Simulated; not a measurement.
# AsH₃OZn···H₂: what the fields show

Input file:

```
crystal:
  periodic: [false, false, false]
  atoms:
    - {symbol: Zn, position_ang: [-0.377761, 0.063630, 0.137116]}
    - {symbol: H, position_ang: [0.597274, -2.040135, -1.414342]}
    - {symbol: O, position_ang: [-1.576184, -1.150474, -0.399255]}
    - {symbol: H, position_ang: [1.320963, -1.847384, -1.435035]}
    - {symbol: As, position_ang: [1.317513, 1.571442, 0.769275]}
    - {symbol: H, position_ang: [-2.485132, -0.998549, -0.135767]}
    - {symbol: H, position_ang: [0.465987, 2.746843, 0.300744]}
    - {symbol: H, position_ang: [0.737339, 1.654626, 2.177465]}
basis:
  gaussian: {orbitals: def2-TZVPP}
hamiltonian: {xc: pbe0, dispersion: d4}
output: {orbitals: {seedname: orbitals}}
```

Launched as:

```sh
dft run in.yaml --threads 8 --pin off --events-out ev --progress --plain --max-ram 19148MiB
```

The product side of a reaction path; geometry: PBE0-D4/def2-TZVP.

Computed with RKS PBE0-D4/def2-TZVPP.

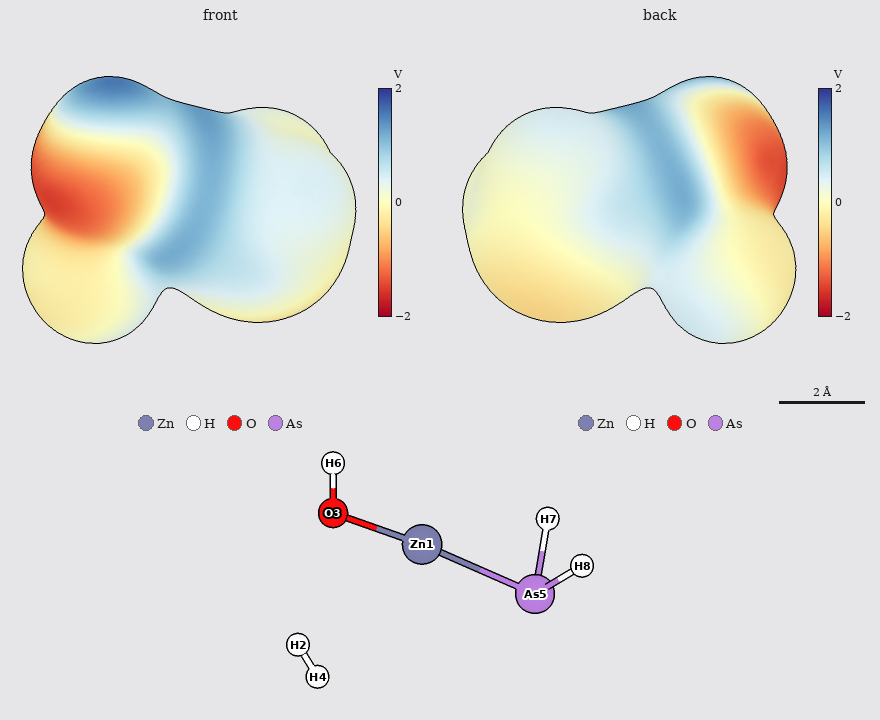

Figure 1. The electrostatic potential painted on the density surface at 0.001 e/bohr³, seen from the front and from behind; the colour scale runs from red (negative) to blue (positive). The bare structure is drawn below in the same view.

### Which sites attract a positive test charge, and which a negative one?

A positive charge is drawn to the negative regions and a negative charge to the positive ones. The most negative region (about −1.5 V, or −35 kcal/mol for a unit charge) lies over O3, the most positive (about +1.5 V, or +35 kcal/mol for a unit charge) over H6. O3 is a likely acceptor of a hydrogen bond.

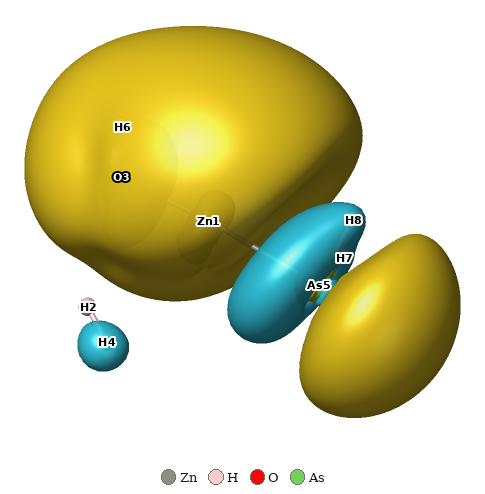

Figure 2. The LUMO at ±0.04 Å⁻³ᐟ² (yellow and cyan are the two phases), seen at a tilt.

### Describe this orbital and give its energy.

It lies mainly on Zn1 (about 50 %), As5 (about 25 %), O3 (about 10 %) and H6 (about 5 %). Its energy is −0.76 eV.

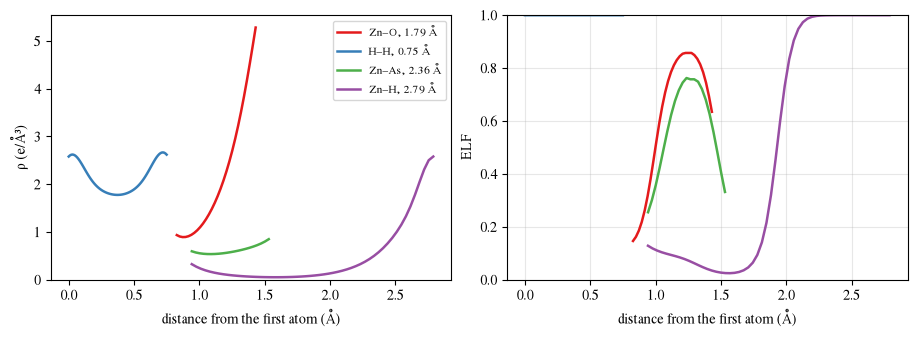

Figure 3. Total electron density and electron localisation function along straight lines between neighbouring atoms. The curves leave out the atomic cores.

### What can be read from the curves?

Zn–O (1.79 Å): the density is about 0.89 e/Å³ at the midpoint; the ELF peaks at about 0.85 in the valence shell of O, 0.6 Å from its nucleus, and is about 0.20 at the midpoint.
H–H (0.75 Å): the density is about 1.8 e/Å³ at the midpoint; the ELF is about 1 at the midpoint.
Zn–As (2.36 Å): ρ is about 0.55 e/Å³ halfway; the ELF peaks at about 0.75 in the valence shell of As, 1.1 Å from its nucleus, and is about 0.70 at the midpoint.
Zn1···H2 (2.79 Å): the density falls to about 0.05 e/Å³ on the way; the ELF dips to about 0 between them.

The PBE0-D4/def2-TZVPP run behind this (8 atoms in its input) needed 1.6 s of wall time on 8 threads of Arm Neoverse V1. The host was shared, and the program was a development build.
